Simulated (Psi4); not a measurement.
# Run report: MgH2O, single-point calculation

The run: single-point calculation of MgH2O. Method and program: wB97M-V/def2-TZVPP, RKS (Psi4 1.11).

The geometry was optimised with PBE0/def2-TZVP.

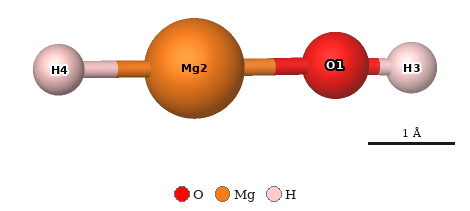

Fig. 1: The structure as given in the input (ball-and-stick view, seen at a tilt; atoms are numbered from 1 in the order of the input). Sticks mark near contacts.

### Input file (calc.inp)
```
memory 3300 mb

molecule system {
  0 1
  O      0.358740    -0.886550     0.514540
  Mg    -0.237580     0.536080    -0.333200
  H      0.638460    -1.657260     0.987390
  H     -0.794160     1.905520    -1.154920
  symmetry c1
}

set {
  scf_type df
  dft_radial_points 99
  dft_spherical_points 590
  dft_vv10_postscf true
}

energy("wb97m-v/def2-TZVPP")
```

Command:
```bash
psi4 -i calc.inp -o calc.out -n 2
```

### What the program printed
```
Psi4 1.11 release

   => Loading Basis Set <=

    Name: DEF2-TZVPP
    Role: ORBITAL
    Keyword: BASIS

         ---------------------------------------------------------
                                   SCF
                              RKS Reference
                        2 Threads,   3147 MiB Core
         ---------------------------------------------------------

  ==> Geometry <==

    Molecular point group: c1
    Full point group: C1

    Geometry (in Angstrom), charge = 0, multiplicity = 1:

       Center              X                  Y                   Z               Mass
    ------------   -----------------  -----------------  -----------------  -----------------
         O            0.361532408620    -0.861019049195     0.512888242751    15.994914619570
         MG          -0.234787591380     0.561610950805    -0.334851757249    23.985041697000
         H            0.641252408620    -1.631729049195     0.985738242751     1.007825032230
         H           -0.791367591380     1.931050950805    -1.156571757249     1.007825032230

  Running in c1 symmetry.

  Rotational constants: A =   9015.49177  B =      0.42629  C =      0.42627 [cm^-1]
  Rotational constants: A = 270277643.83636  B =  12779.76477  C =  12779.16053 [MHz]
  Nuclear repulsion =   40.782844991911446

  Charge       = 0
  Multiplicity = 1
  Electrons    = 22
  Nalpha       = 11
  Nbeta        = 11

  ==> Algorithm <==

  SCF Algorithm Type is DF.
  DIIS enabled.
  MOM disabled.
  Fractional occupation disabled.
  Guess Type is SAD.
  Energy threshold   = 1.00e-06
  Density threshold  = 1.00e-06
  Integral threshold = 1.00e-12

  ==> Primary Basis <==

  Basis Set: DEF2-TZVPP
    Blend: DEF2-TZVPP
    Number of shells: 35
    Number of basis functions: 91
    Number of Cartesian functions: 101
    Spherical Harmonics?: true
    Max angular momentum: 3

  ==> DFT Potential <==

   => LibXC <=

    Version 7.1.2

   => Composite Functional: WB97M-V <=

    wB97M-V Hyb-GGA Exchange-Correlation Functional

    Deriv               =              1
    GGA                 =           TRUE
    Meta                =           TRUE

    Exchange Hybrid     =           TRUE
    MP2 Hybrid          =          FALSE

   => Exchange-Correlation Functionals <=

    1.0000   wB97M-V exchange-correlation functional

   => Exact (HF) Exchange <=

    0.8500            HF,LR [omega = 0.3000]
    0.1500               HF

   => LibXC Density Thresholds  <==

    XC_HYB_MGGA_XC_WB97M_V:  1.00E-13

   => VV10 Non-Local Parameters <=

    VV10 B              =     6.0000E+00
    VV10 C              =     1.0000E-02

   => Molecular Quadrature <=

    Radial Scheme          =       TREUTLER
    Pruning Scheme         =           NONE
    Nuclear Scheme         =       TREUTLER

    Blocking Scheme        =         OCTREE
    BS radius alpha        =              1
    Pruning alpha          =              1
    Radial Points          =             99
    Spherical Points       =            590
    Total Points           =         224183
    Total Blocks           =           1685
    Max Points             =            256
    Max Functions          =             90
    Weights Tolerance      =       1.00E-15

   => Loading Basis Set <=

    Name: (DEF2-TZVPP AUX)
    Role: JKFIT
    Keyword: DF_BASIS_SCF

  ==> Integral Setup <==

  DFHelper Memory: AOs need 0.042 GiB; user supplied 1.217 GiB.
  SCF_SUBTYPE=INCORE selected. In-core MEM_DF algorithm will be used.
  Using in-core AOs.

  ==> MemDFJK: Density-Fitted J/K Matrices <==

    J tasked:                   Yes
    K tasked:                   Yes
    wK tasked:                  Yes
    Omega:                3.000E-01
    Memory [MiB]:              1246
    Algorithm:                 Core
    Schwarz Cutoff:           1E-12
    Mask sparsity (%):       3.2605
    Fitting Condition:        1E-10

   => Auxiliary Basis Set <=

  Basis Set: (DEF2-TZVPP AUX)
    Blend: DEF2-UNIVERSAL-JKFIT
    Number of shells: 71
    Number of basis functions: 225
    Number of Cartesian functions: 270
    Spherical Harmonics?: true
    Max angular momentum: 4

  Cached 100.0% of DFT collocation blocks in 1.088 [GiB].

  Minimum eigenvalue in the overlap matrix is 1.6313806787E-03.
  Reciprocal condition number of the overlap matrix is 3.1503347913E-04.
    Using symmetric orthogonalization.

  ==> Pre-Iterations <==

  SCF Guess: Superposition of Atomic Densities via on-the-fly atomic UHF (no occupation information).

   -------------------------
    Irrep   Nso     Nmo
   -------------------------
     A         91      91
   -------------------------
    Total      91      91
   -------------------------

  VV10: post-SCF option active

  ==> Iterations <==

                           Total Energy        Delta E     RMS |[F,P]|

   @DF-RKS iter SAD:  -275.74521481726896   -2.75745e+02   0.00000e+00
   @DF-RKS iter   1:  -276.38028640663737   -6.35072e-01   8.91404e-03 ADIIS/DIIS
   @DF-RKS iter   2:  -276.19503254409904    1.85254e-01   1.17690e-02 ADIIS/DIIS
   @DF-RKS iter   3:  -276.61637787910365   -4.21345e-01   6.58865e-04 ADIIS/DIIS
   @DF-RKS iter   4:  -276.61763841216867   -1.26053e-03   1.49157e-04 ADIIS/DIIS
   @DF-RKS iter   5:  -276.61769144736849   -5.30352e-05   3.72523e-05 DIIS
   @DF-RKS iter   6:  -276.61769658065896   -5.13329e-06   4.65261e-06 DIIS
   @DF-RKS iter   7:  -276.61769670906205   -1.28403e-07   8.04381e-07 DIIS
  Energy and wave function converged.

  ==> Computing Non-Self-Consistent VV10 Energy Correction <==

  ==> Post-Iterations <==

   Electrons on quadrature grid:
      Ntotal   =   21.9999998608 ; deviation = -1.392e-07

    Orbital Energies [Eh]
    ---------------------

    Doubly Occupied:

       1A    -47.071555     2A    -19.272862     3A     -3.254571
       4A     -1.966254     5A     -1.966251     6A     -1.959815
       7A     -1.046433     8A     -0.565832     9A     -0.388587
      10A     -0.388508    11A     -0.377252

    Virtual:

      12A      0.023639    13A      0.048969    14A      0.048969
      15A      0.112344    16A      0.132716    17A      0.160093
      18A      0.160093    19A      0.191910    20A      0.191935
      21A      0.197772    22A      0.315553    23A      0.337403
      24A      0.337495    25A      0.402365    26A      0.522558
      27A      0.612672    28A      0.613737    29A      0.622432
      30A      0.675836    31A      0.675836    32A      0.682634
      33A      0.683239    34A      0.701195    35A      0.867322
      36A      0.868149    37A      0.929330    38A      1.066230
      39A      1.067426    40A      1.129749    41A      1.334393
      42A      1.464488    43A      1.620173    44A      1.620176
      45A      1.842272    46A      1.872448    47A      1.872823
      48A      2.004354    49A      2.004654    50A      2.177875
      51A      2.612338    52A      2.790041    53A      2.793175
      54A      2.896308    55A      3.236561    56A      3.236571
      57A      3.307360    58A      3.315483    59A      3.315793
      60A      3.354400    61A      3.354401    62A      3.508684
      63A      3.529676    64A      3.725263    65A      3.726772
      66A      3.829113    67A      3.829715    68A      4.171078
      69A      4.171322    70A      4.283547    71A      4.362369
      72A      4.893634    73A      5.106438    74A      5.295981
      75A      5.295981    76A      5.563530    77A      5.563531
      78A      6.404265    79A      6.404274    80A      6.558671
      81A      6.559648    82A      6.579733    83A      6.579735
      84A      6.699551    85A      6.700103    86A      6.781302
      87A      6.782657    88A      6.841773    89A      7.409245
      90A      7.690388    91A     44.101743

    Final Occupation by Irrep:
              A
    DOCC [    11 ]
    NA   [    11 ]
    NB   [    11 ]

  @DF-RKS Final Energy:  -276.52398850371742

   => Energetics <=

    Nuclear Repulsion Energy =             40.7828449919114462
    One-Electron Energy =                -466.1738433239151504
    Two-Electron Energy =                 167.9821066294610716
    DFT Exchange-Correlation Energy =     -19.2088172548035665
    Empirical Dispersion Energy =           0.0000000000000000
    VV10 Nonlocal Energy =                  0.0937204536288219
    Total Energy =                       -276.5239885037174190

Computation Completed

Properties will be evaluated at   0.000000,   0.000000,   0.000000 [a0]

Properties computed using the SCF density matrix

 Multipole Moments:

 ------------------------------------------------------------------------------------
     Multipole            Electronic (a.u.)      Nuclear  (a.u.)        Total (a.u.)
 ------------------------------------------------------------------------------------

 L = 1.  Multiply by 2.5417464519 to convert [e a0] to [Debye]
 Dipole X            :          0.1933305           -0.1423096            0.0510209
 Dipole Y            :         -0.5032356            0.2844055           -0.2188301
 Dipole Z            :          0.3057796           -0.1624194            0.1433602
 Magnitude           :                                                    0.2665368

 ------------------------------------------------------------------------------------

	total time  =         11 seconds =       0.18 minutes

    Psi4 run time: 0:00:10.77
```

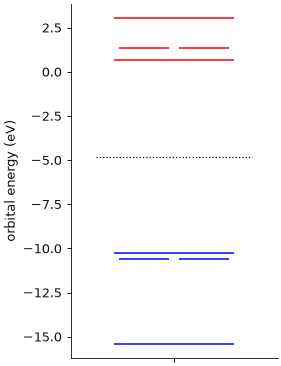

Fig. 2: Orbital energies near the frontier; the dotted line parts filled from empty levels, and levels within 0.02 eV of each other stand side by side. Highest filled −10.27 eV, lowest empty 0.64 eV, 10.91 eV apart.

### Key numbers

| quantity | value |
| --- | --- |
| outcome | converged |
| total energy | −276.523989 hartree |
| basis functions | 91 |
| HOMO | −10.27 eV |
| LUMO | 0.64 eV |
| dipole moment | 0.68 D |
| hardware | 2 threads of Intel Xeon @ 2.50GHz (Skylake/Cascade Lake), 160 GiB of memory available, shared host |
| wall time | 13 s (CPU time 38 s) |
| peak memory | 1.4 GiB |
